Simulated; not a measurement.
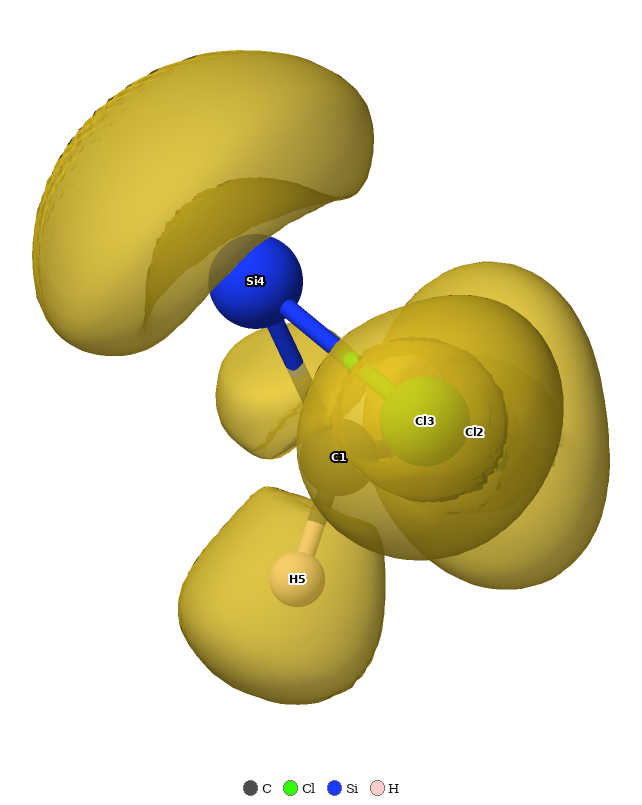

CHCl₂Si (charge +1). Isosurface of the ELF at 0.8 (yellow), seen at an oblique angle. Core shells and regions of very low density are left out.

Geometry: PBE-D3(BJ)/def2-SVP.

These are results of isolated molecule in a Gaussian basis; Kohn-Sham density functional theory, functional PBE0, not measurements.

Input file:

```
crystal:
  periodic: [false, false, false]
  atoms:
    - {symbol: C, position_ang: [-0.193757, 0.358460, -0.179145]}
    - {symbol: Cl, position_ang: [0.359413, 0.402822, -1.758556]}
    - {symbol: Cl, position_ang: [-0.456696, -1.720726, 0.657411]}
    - {symbol: Si, position_ang: [0.967976, -0.191201, 1.287062]}
    - {symbol: H, position_ang: [-1.238817, 0.715435, -0.048763]}
basis:
  gaussian: {orbitals: def2-TZVPD}
total_charge: 1
hamiltonian: {xc: pbe0}
output: {forces: true, orbitals: {seedname: orbitals}}
```

Run with:

```sh
dft run input.yaml --threads 1 --pin off --max-ram 2610MiB --events-out events.jsonl --progress --plain --runs-dir runs
```

Question: What do the ELF domains correspond to?

Answer: At this value the surface marks out one region between bonded C–Cl atoms (shared pairs), one region between bonded C–Si atoms (shared pairs), one region around a hydrogen nucleus, one ring or bowl of non-bonding electrons around Cl, one lobe on Si, pointing away from the bonds (lone pairs) and one region wrapped around Cl (its lone pairs, merged into a ring or cap).

Values along some short contacts:
C–Cl (1.67 Å): the ELF peaks at about 0.90 between the atoms, as expected for localised, covalent bonding. C–Si (1.95 Å): the ELF peaks at about 0.95 between the atoms, as expected for localised, covalent bonding.

Cost: the run behind this (5 atoms in its input) took 11 s of wall time on one thread of Intel Xeon Platinum 8259CL (Skylake/Cascade Lake). The host was shared, so the time is rough. The program was a development build.
